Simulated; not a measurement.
# AlCl2H3Si: rigid scan of one bond length from a Python script

Wanted for AlCl2H3Si: a rigid scan of one bond length.

All numbers are computed with an electronic-structure code, driven from Python. Level of theory: Hartree-Fock/cc-pVDZ.

## (1) The system

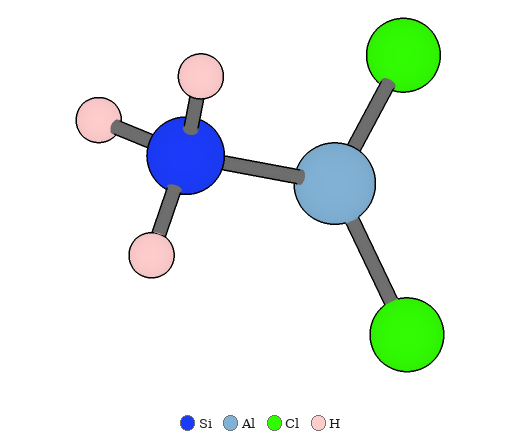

The structure that the script starts from, seen from a chosen angle (silicon blue, aluminium light blue, chlorine green, hydrogen pink).

No structure file is read: the coordinates are typed or built in the script.

## (2) The script

The input, alcl2h3si.py:

```python
import dft as az
import numpy as np

BASIS_SET = "cc-pVDZ"
XC = "HF"

GEOMETRY = """
Si   -0.38660    0.94750   -0.25470
Al    0.46380   -1.11900    0.28810
Cl    2.34180   -1.24170    1.38570
Cl   -0.52090   -2.95160   -0.30560
H    -1.69510    0.79820   -1.01520
H    -0.68800    1.77120    0.96360
H     0.54620    1.72740   -1.10760
"""

molecule = az.Crystal.molecule()
for line in GEOMETRY.strip().splitlines():
    symbol, *xyz = line.split()
    molecule = molecule.atom(symbol, [float(v) for v in xyz])

symbols = [site.symbol for site in molecule.cartesian_sites]
start = np.array([site.position_ang for site in molecule.cartesian_sites])
axis = (start[6] - start[0]) / np.linalg.norm(start[6] - start[0])
moving = [6]
lengths, energies = [1.26, 1.37, 1.49, 1.63, 1.86, 2.23, 2.67, 3.27], []
for length in lengths:
    xyz = start.copy()
    xyz[moving] += (length - np.linalg.norm(start[6] - start[0])) * axis
    point = az.Crystal.molecule()
    for symbol, place in zip(symbols, xyz):
        point = point.atom(symbol, place.tolist())
    model = point.calculation()
    model = model.basis(gaussian=BASIS_SET).functional(XC)
    rep = model.run().report
    energies.append(rep["free_energy_ev"])
    print(f"r = {length:6.3f} A  E = {energies[-1]:.5f} eV  <S^2> = {abs(rep['mean_field']['state']['spin_squared']):.3f}")

print("energy above the lowest point (eV):", [round(e - min(energies), 3) for e in energies])
```

## (3) The input behind the calls

The engine receives this input (first run):

```yaml
crystal:
  periodic: [false, false, false]
  atoms:
    - { symbol: Si, position_ang: [-0.3866, 0.9475, -0.2547] }
    - { symbol: Al, position_ang: [0.4638, -1.119, 0.2881] }
    - { symbol: Cl, position_ang: [2.3418, -1.2417, 1.3857] }
    - { symbol: Cl, position_ang: [-0.5209, -2.9516, -0.3056] }
    - { symbol: H, position_ang: [-1.6951, 0.7982, -1.0152] }
    - { symbol: H, position_ang: [-0.688, 1.7712, 0.9636] }
    - { symbol: H, position_ang: [0.404763813728523, 1.6091473395442486, -0.9782786843150271] }
basis:
  gaussian:
    orbitals: cc-pVDZ
hamiltonian:
  xc: hf
```

## (4) Running it

Run with:

```
> python alcl2h3si.py
```

Standard output:

```text
r =  1.260 A  E = -39503.26631 eV  <S^2> = 0.000
r =  1.370 A  E = -39503.79966 eV  <S^2> = 0.000
r =  1.490 A  E = -39503.95828 eV  <S^2> = 0.000
r =  1.630 A  E = -39503.80276 eV  <S^2> = 0.000
r =  1.860 A  E = -39503.14857 eV  <S^2> = 0.000
r =  2.230 A  E = -39501.80086 eV  <S^2> = 0.000
r =  2.670 A  E = -39500.31174 eV  <S^2> = 0.000
r =  3.270 A  E = -39498.74966 eV  <S^2> = 0.000
energy above the lowest point (eV): [0.692, 0.159, 0.0, 0.156, 0.81, 2.157, 3.647, 5.209]
```

Run time: 6.3 s. Hardware: 1 thread of Intel Xeon 6975P-C (Granite Rapids), shared host; peak memory 0.24 GiB.

## (5) Inputs of later runs

The engine's inputs for some of the other runs:

Run 2, against run 1:

```diff
@@ -10 +10 @@
-    - { symbol: H, position_ang: [0.404763813728523, 1.6091473395442486, -0.9782786843150271] }
+    - { symbol: H, position_ang: [0.4738511308000608, 1.666910202520334, -1.041448251993323] }
```

Run 3, against run 1:

```diff
@@ -10 +10 @@
-    - { symbol: H, position_ang: [0.404763813728523, 1.6091473395442486, -0.9782786843150271] }
+    - { symbol: H, position_ang: [0.5492191130599201, 1.7299242348578814, -1.1103605076423733] }
```

Run 8, against run 1:

```diff
@@ -10 +10 @@
-    - { symbol: H, position_ang: [0.404763813728523, 1.6091473395442486, -0.9782786843150271] }
+    - { symbol: H, position_ang: [1.6671775165811669, 2.664632381198169, -2.132558966436618] }
```

## (6) Run by run

One row for each of the 8 runs:

```csv
run,distance (Å),energy from run 3 (eV),SCF cycles,CPU time (s)
1,1.26,0.6920,11,0.73
2,1.37,0.1586,11,0.74
3,1.49,0.0000,11,0.74
4,1.63,0.1555,11,0.74
5,1.86,0.8097,11,0.73
6,2.23,2.1574,11,0.72
7,2.67,3.6465,12,0.74
8,3.27,5.2086,19,0.83
```

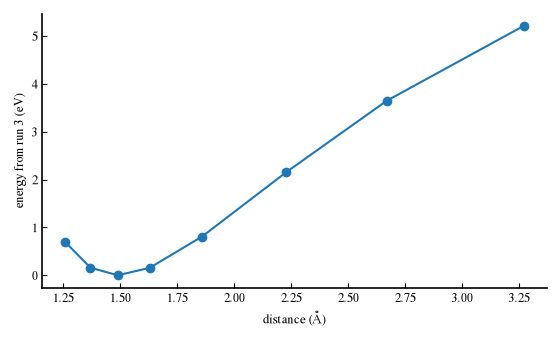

Energy against distance; lines join the points.

## (7) What came out

| quantity | value |
| --- | --- |
| runs compared | 8 |
| range of energy | 5.209 eV |
| lowest point, distance (Å) | 1.49 |

What this shows: The curve has its lowest point inside the range, at 1.49. The ends stand 0.692 and 5.21 eV above it. The distance scanned is the script's pair 0, 6. Caveats:
- The rest of the molecule is held rigid at a force-field or estimated start geometry, and the basis set is modest; single-reference methods fail as a bond breaks.
- The orbitals are restricted, so S² is zero by construction.
- Toward dissociation an unrestricted state lies under the restricted one, by 1 to 2 eV or more.
